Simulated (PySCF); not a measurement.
Run report: C3H7O2, geometry relaxation

- system: C3H7O2, multiplicity 2, SMILES COCC[O]
- method: PBE0-D3(BJ)/def2-SVP geometry optimisation, gas phase (PySCF 2.14.0)

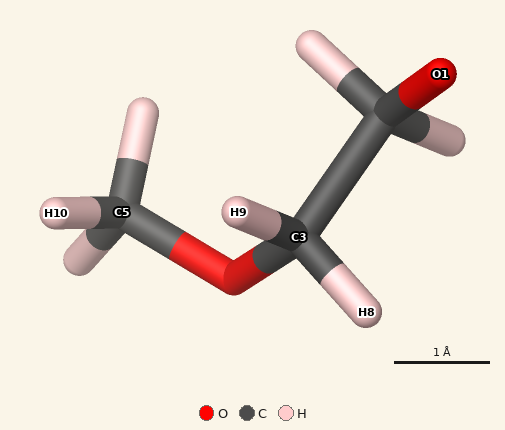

*The structure as given in the input (stick view, seen at a tilt; atoms are numbered from 1 in the order of the input).*

Bond lengths as drawn: C–C 1.61 Å, C–H 1.09 to 1.12 Å and C–O 1.30 to 1.41 Å.

Key numbers

- outcome: converged
- total energy: −268.382084 hartree
- ⟨S²⟩: 0.754
- dipole moment: 1.97 D
- point group: C1
- hardware: 1 CPU thread, shared host
- wall time: 96 s
- peak memory: 0.53 GiB

Input file
```
{"job": {"xc": "PBE0", "basis": "def2-SVP", "d3": "d3bj", "grid": 1, "kind": "geom"}, "charge": 0, "multiplicity": 2}
O      1.606990    -0.149048     0.359668
C      0.507823    -0.021416    -0.319049
C     -0.611175    -1.047967     0.226665
O     -1.814509    -0.900387    -0.422977
C     -2.620452     0.162327     0.021561
H      0.008794     0.959787    -0.134815
H      0.595900    -0.193766    -1.410083
H     -0.231764    -2.045269    -0.000226
H     -0.679033    -0.897830     1.309812
H     -2.836220     0.076710     1.092216
H     -3.545602     0.111489    -0.549136
H     -2.134615     1.128857    -0.163835
```

The first line tells a small driver script what to run in PySCF; the rest is the geometry in Å.

Launch command:
```bash
OMP_NUM_THREADS=1 python <driver script> task.json out
```

Output
```
step   0  E = -268.37867787  max force = 0.026431
step   1  E = -268.38091904  max force = 0.002943
step   2  E = -268.38134049  max force = 0.004523
step   3  E = -268.38165636  max force = 0.007008
step   4  E = -268.38150858  max force = 0.005788
step   5  E = -268.38201708  max force = 0.002957
step   6  E = -268.38205784  max force = 0.002009
step   7  E = -268.38208191  max force = 0.000348
step   8  E = -268.38208399  max force = 0.000330
optimisation converged
```

Trajectory as extended XYZ (Å, eV, eV/Å), 9 frames, from step=0 to step=8
```
12
Properties=species:S:1:pos:R:3:forces:R:3 step=0 energy=-7302.95580
O     1.6070   -0.1490    0.3597    0.9702  -0.2057   0.8007
C     0.5078   -0.0214   -0.3191   -1.3591  -0.0606  -0.4883
C    -0.6112   -1.0480    0.2267    0.4226   0.3851  -0.4631
O    -1.8145   -0.9004   -0.4230   -0.0860   0.1030   0.0304
C    -2.6204    0.1623    0.0216    0.5205  -0.4240  -0.2578
H     0.0088    0.9598   -0.1348    0.0308   0.1209  -0.0106
H     0.5959   -0.1938   -1.4101   -0.1211   0.0033  -0.2028
H    -0.2318   -2.0453   -0.0002    0.0453  -0.2936   0.0737
H    -0.6790   -0.8978    1.3098   -0.0205   0.0047   0.3254
H    -2.8362    0.0767    1.0922   -0.1054  -0.0038   0.3242
H    -3.5456    0.1115   -0.5491   -0.3163   0.0610  -0.1166
H    -2.1346    1.1289   -0.1638    0.0191   0.3098  -0.0152
12
Properties=species:S:1:pos:R:3:forces:R:3 step=1 energy=-7303.01679
O     1.6044   -0.1962    0.3566    0.1514   0.0973   0.0426
C     0.4668   -0.0437   -0.3287   -0.0674  -0.1458  -0.0262
C    -0.5942   -1.0385    0.2265   -0.0902  -0.0352   0.0465
O    -1.8104   -0.9034   -0.4230   -0.0399  -0.0772  -0.0451
C    -2.5960    0.1647    0.0083   -0.0527   0.0215   0.0415
H     0.0353    0.9658   -0.1327    0.0801   0.0281   0.0187
H     0.5472   -0.1888   -1.4279   -0.0050   0.0571  -0.0021
H    -0.2342   -2.0631    0.0460   -0.0207   0.0411   0.0107
H    -0.6782   -0.8835    1.3211    0.0231  -0.0011  -0.0660
H    -2.8182    0.0963    1.0920    0.0030   0.0130  -0.0384
H    -3.5422    0.1296   -0.5504    0.0274   0.0063   0.0195
H    -2.1215    1.1479   -0.1806   -0.0091  -0.0051  -0.0018
12
Properties=species:S:1:pos:R:3:forces:R:3 step=2 energy=-7303.02826
O     1.6203   -0.2434    0.3871    0.0064   0.1550  -0.0702
C     0.4747   -0.0828   -0.2958   -0.0862  -0.2326   0.1335
C    -0.6154   -1.0470    0.2319   -0.0509  -0.0576  -0.0355
O    -1.8203   -0.8935   -0.4424   -0.0349  -0.0315  -0.0032
C    -2.5885    0.1935   -0.0271   -0.0304   0.0202   0.0185
H     0.0831    0.9400   -0.0767    0.1504   0.0410  -0.0201
H     0.5590   -0.1843   -1.3999    0.0315   0.0844   0.0068
H    -0.2758   -2.0800    0.0598   -0.0148   0.0186   0.0092
H    -0.7197   -0.8964    1.3245    0.0126   0.0034  -0.0224
H    -2.8170    0.1430    1.0561    0.0031   0.0081  -0.0253
H    -3.5339    0.1700   -0.5875    0.0247   0.0047   0.0070
H    -2.0973    1.1676   -0.2251   -0.0116  -0.0137   0.0017
12
Properties=species:S:1:pos:R:3:forces:R:3 step=3 energy=-7303.03685
O     1.6298   -0.2346    0.3800    0.0698   0.1101  -0.0201
C     0.4768   -0.0892   -0.2920   -0.2282  -0.3604   0.1651
C    -0.6207   -1.0521    0.2322    0.0805   0.1243  -0.1002
O    -1.8279   -0.8964   -0.4394   -0.0518  -0.0188  -0.0135
C    -2.5937    0.1940   -0.0270    0.0205  -0.0020  -0.0056
H     0.1103    0.9425   -0.0743    0.0879   0.0698  -0.0221
H     0.5647   -0.1748   -1.3968    0.0158   0.0766  -0.0249
H    -0.2863   -2.0859    0.0592    0.0116  -0.0036   0.0046
H    -0.7217   -0.9024    1.3246   -0.0013  -0.0044   0.0135
H    -2.8221    0.1495    1.0556   -0.0011  -0.0004   0.0023
H    -3.5384    0.1702   -0.5871   -0.0026   0.0029  -0.0017
H    -2.1017    1.1660   -0.2298   -0.0011   0.0057   0.0026
12
Properties=species:S:1:pos:R:3:forces:R:3 step=4 energy=-7303.03283
O     1.6528   -0.2037    0.3599    0.0352  -0.2976   0.1000
C     0.4711   -0.1220   -0.2727   -0.0261   0.2094  -0.0221
C    -0.6385   -1.0665    0.2319    0.2765   0.1521  -0.0314
O    -1.8508   -0.9044   -0.4366    0.0745   0.0419  -0.0022
C    -2.6014    0.1996   -0.0311    0.0517   0.0132  -0.0324
H     0.1903    0.9405   -0.0664   -0.2500   0.0729  -0.0460
H     0.5700   -0.1477   -1.3809   -0.0790  -0.0983  -0.0463
H    -0.3132   -2.1021    0.0566    0.0177  -0.0512   0.0094
H    -0.7355   -0.9230    1.3255   -0.0575  -0.0355   0.0386
H    -2.8279    0.1691    1.0513   -0.0114  -0.0133   0.0429
H    -3.5467    0.1825   -0.5886   -0.0428  -0.0050  -0.0113
H    -2.1010    1.1644   -0.2440    0.0112   0.0115   0.0008
12
Properties=species:S:1:pos:R:3:forces:R:3 step=5 energy=-7303.04667
O     1.6399   -0.2249    0.3690    0.0706  -0.0408   0.0016
C     0.4692   -0.1083   -0.2792   -0.1435  -0.0677   0.1126
C    -0.6293   -1.0609    0.2333    0.1521   0.1234  -0.0599
O    -1.8380   -0.9003   -0.4381   -0.0496   0.0065  -0.0224
C    -2.5936    0.1996   -0.0310    0.0284  -0.0143  -0.0161
H     0.1491    0.9432   -0.0689   -0.0276   0.0225  -0.0354
H     0.5578   -0.1585   -1.3874    0.0022  -0.0039  -0.0201
H    -0.2987   -2.0958    0.0587    0.0068  -0.0188   0.0046
H    -0.7313   -0.9183    1.3269   -0.0233  -0.0155   0.0207
H    -2.8229    0.1630    1.0515   -0.0046  -0.0033   0.0147
H    -3.5384    0.1812   -0.5909   -0.0144   0.0012  -0.0024
H    -2.0948    1.1667   -0.2387    0.0031   0.0106   0.0022
12
Properties=species:S:1:pos:R:3:forces:R:3 step=6 energy=-7303.04778
O     1.6434   -0.2345    0.3679    0.0441  -0.0150   0.0025
C     0.4702   -0.1097   -0.2759   -0.1033  -0.0427   0.0612
C    -0.6288   -1.0576    0.2333    0.0804   0.0535  -0.0199
O    -1.8368   -0.8963   -0.4412   -0.0274   0.0106  -0.0226
C    -2.5944    0.2012   -0.0319    0.0177  -0.0112  -0.0049
H     0.1539    0.9446   -0.0718   -0.0006   0.0051  -0.0249
H     0.5585   -0.1633   -1.3844    0.0054   0.0096  -0.0125
H    -0.2995   -2.0935    0.0596    0.0041  -0.0089   0.0057
H    -0.7362   -0.9179    1.3271   -0.0134  -0.0086   0.0089
H    -2.8258    0.1600    1.0503   -0.0028  -0.0003   0.0066
H    -3.5386    0.1835   -0.5931   -0.0066   0.0016  -0.0016
H    -2.0968    1.1702   -0.2347    0.0023   0.0062   0.0014
12
Properties=species:S:1:pos:R:3:forces:R:3 step=7 energy=-7303.04843
O     1.6467   -0.2466    0.3678    0.0085   0.0010  -0.0007
C     0.4693   -0.1140   -0.2697   -0.0017   0.0068   0.0050
C    -0.6301   -1.0556    0.2342   -0.0055  -0.0179   0.0102
O    -1.8352   -0.8905   -0.4476   -0.0044   0.0053  -0.0091
C    -2.5933    0.2050   -0.0345   -0.0043  -0.0025   0.0027
H     0.1625    0.9452   -0.0766    0.0055  -0.0061  -0.0029
H     0.5594   -0.1681   -1.3788    0.0020   0.0046   0.0015
H    -0.3029   -2.0931    0.0630   -0.0013   0.0022   0.0013
H    -0.7472   -0.9196    1.3280   -0.0003   0.0028  -0.0051
H    -2.8301    0.1565    1.0466   -0.0001   0.0009  -0.0027
H    -3.5356    0.1921   -0.5995    0.0013   0.0026  -0.0008
H    -2.0944    1.1754   -0.2278    0.0002   0.0003   0.0006
12
Properties=species:S:1:pos:R:3:forces:R:3 step=8 energy=-7303.04849
O     1.6485   -0.2518    0.3698   -0.0055  -0.0006  -0.0019
C     0.4707   -0.1164   -0.2672    0.0119   0.0108  -0.0033
C    -0.6315   -1.0553    0.2344   -0.0129  -0.0170   0.0076
O    -1.8350   -0.8876   -0.4504    0.0056   0.0033  -0.0039
C    -2.5938    0.2069   -0.0362   -0.0033   0.0002   0.0036
H     0.1676    0.9441   -0.0766    0.0026  -0.0039   0.0020
H     0.5622   -0.1703   -1.3764    0.0010   0.0013   0.0029
H    -0.3060   -2.0935    0.0645   -0.0020   0.0014   0.0004
H    -0.7513   -0.9190    1.3279   -0.0002   0.0029  -0.0038
H    -2.8338    0.1552    1.0441   -0.0002   0.0005  -0.0026
H    -3.5346    0.1964   -0.6038    0.0023   0.0014  -0.0012
H    -2.0940    1.1778   -0.2249    0.0007  -0.0002   0.0003
```

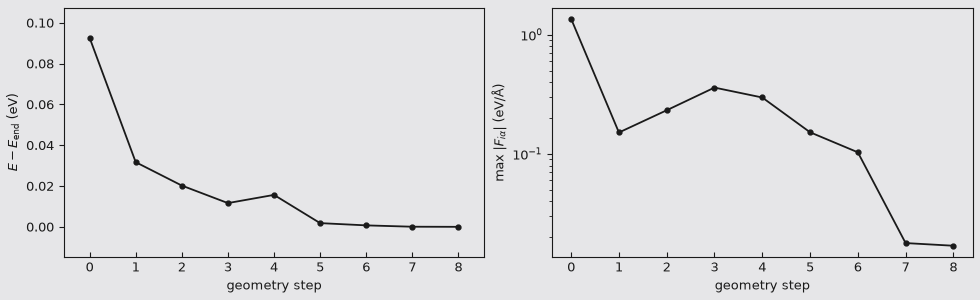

*Progress of the relaxation, step by step (steps are counted from 0).*

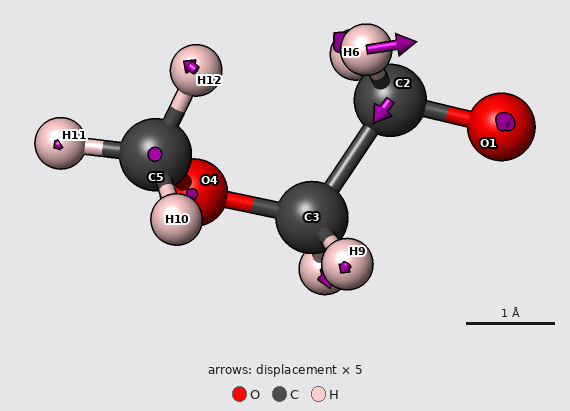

*The starting structure with the displacements as pink arrows, magnified 5 times (ball-and-stick view, seen at a tilt). The two geometries are laid on each other by the best rigid fit.*

The energy falls by 0.093 eV in 8 geometry steps. Largest force component: 1.4 eV/Å at the start, 0.017 eV/Å at the end. The atom that moves furthest after the best rigid fit is H6 (0.12 Å). By element the largest moves are H 0.12 Å, C 0.07 Å, O 0.06 Å. Among the contacts that change: C2–C3 1.614 → 1.532 Å, O1–C2 1.298 → 1.346 Å, C3–O4 1.375 → 1.395 Å, C3–H9 1.096 → 1.108 Å. Among the angles that change: C3–C2–H6 101.2° → 109.3°, O1–C2–H6 112.3° → 104.6°, H6–C2–H7 109.6° → 103.7°. (Atoms are counted from 1 in the order of the input.)

Hardware used: one thread of Arm Neoverse N1. The machine was shared with other jobs.
